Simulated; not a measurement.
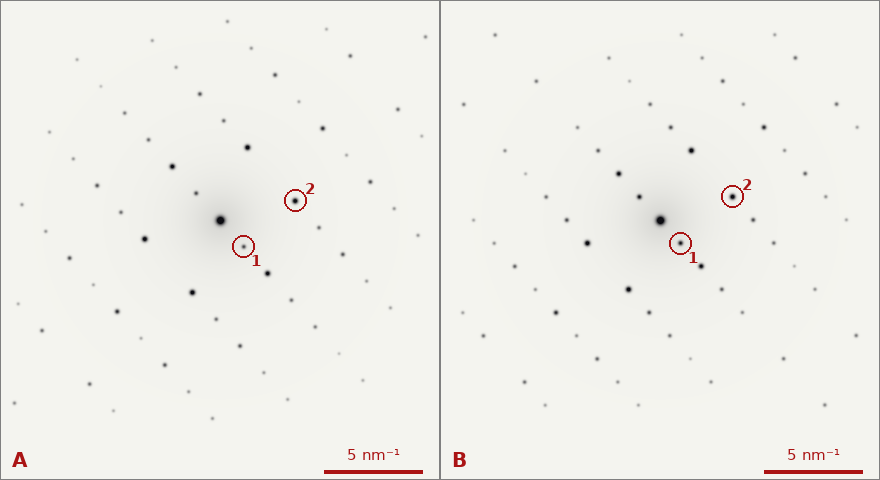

Kinematic electron diffraction patterns (120 kV, B = 0.5 Å², same scale) along [1-10] of the run's own cell, for the start and the end of one relaxation of TiI with the program, DFT PBE, scalar-relativistic, plane waves, PAW. k mesh 10×14×8. The start is a generated model structure, and the relaxation ends in the nearest stationary point of its symmetry, not necessarily the ground state. Spot 1 is 0 0 -1 and spot 2 is 1 1 -1 in both.

Start structure:

```
Ti I
1.0
     4.71955    0.00000    0.00000
     0.00000    3.54042    0.00000
     0.00000    0.00000    5.44376
Ti I
2 2
Direct
  0.75000 0.00000 0.66025
  0.25000 0.00000 0.33975
  0.75000 0.50000 0.25217
  0.25000 0.50000 0.74783
```

**Which pattern belongs to the start structure, and which to the relaxed one?**

A is the start: its cell gives d(1) = 5.444 Å, d(2) = 2.512 Å and an angle of 62.5°. B is the relaxed structure, with d(1) = 6.293 Å (+15.6 %), d(2) = 2.557 Å (+1.8 %) and 66.0°.

**Name reflections whose intensity changes strongly on relaxation.**

0 0 1 goes from 15 to 40 % of the strongest spot; 1 1 -2 goes from 7.7 to 17 % of the strongest spot; 1 1 -3 goes from 14 to 7.5 % of the strongest spot.

**What did the relaxation do to the structure and the energy?**

The volume changed by +11.9 % to 25.44 Å³ an atom; with the mean shift removed, the atoms moved by up to 0.24 Å relative to the cell; the space group stayed Pmma (No. 51); the free energy fell by 15 meV an atom. Relaxed cell: a = 4.564 Å, b = 3.543 Å, c = 6.293 Å, α = 90.00°, β = 90.00°, γ = 90.00°.

Cost: the PBE cell relaxation behind this (4 atoms in its input) took 11 min (wall time) on one thread of Arm Neoverse V1, with a peak memory of 0.82 GiB. The command was `dft run input.yaml --threads 1 --pin off --max-ram 2560MiB --backend cpu --events-out ev --progress --plain --runs-dir out`. The host was shared, and the program was a development build.
